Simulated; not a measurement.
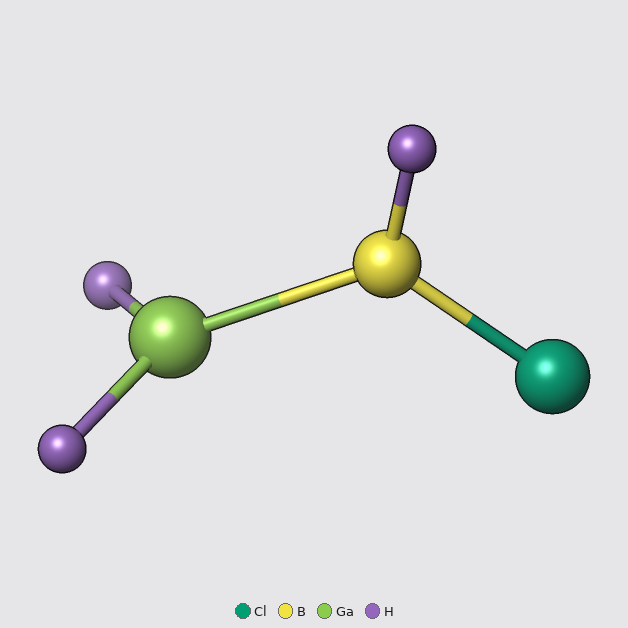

The picture shows the input geometry.

Input:

```yaml
crystal:
  periodic: [false, false, false]
  atoms:
    - {symbol: Cl, position_ang: [-0.771564, -2.064153, 0.922079]}
    - {symbol: B, position_ang: [-0.515241, -0.875284, -0.335415]}
    - {symbol: Ga, position_ang: [0.494948, 0.888470, 0.128801]}
    - {symbol: H, position_ang: [-0.955751, -1.176420, -1.405844]}
    - {symbol: H, position_ang: [2.059758, 0.997640, 0.006484]}
    - {symbol: H, position_ang: [-0.270050, 2.165747, 0.637594]}
basis:
  gaussian: {orbitals: "6-31G*"}
hamiltonian: {xc: {name: PBE}}
correlation: {method: rpa}
md: {timestep: 1 fs, n_steps: 30, ensemble: nve, temperature: 1500, initial_velocities: maxwell_boltzmann, seed: 911}
```

Command:

```sh
dft run in.yaml --threads 2 --pin off --events-out ev --progress --plain --max-ram 4352MiB
```

What the program printed:

```
Error: forces are implemented only for Hartree–Fock and Kohn–Sham states of molecules, for MP2, coupled cluster and FCI on these and for active spaces without a correction or with SC-NEVPT2: ask for no forces
```

The input was rejected before any iteration.

Cost: the run behind this (6 atoms in its input) lasted 0.05 s of wall time on 2 threads of Arm Neoverse V1. The host was shared, so the time is rough. The program was a development build.
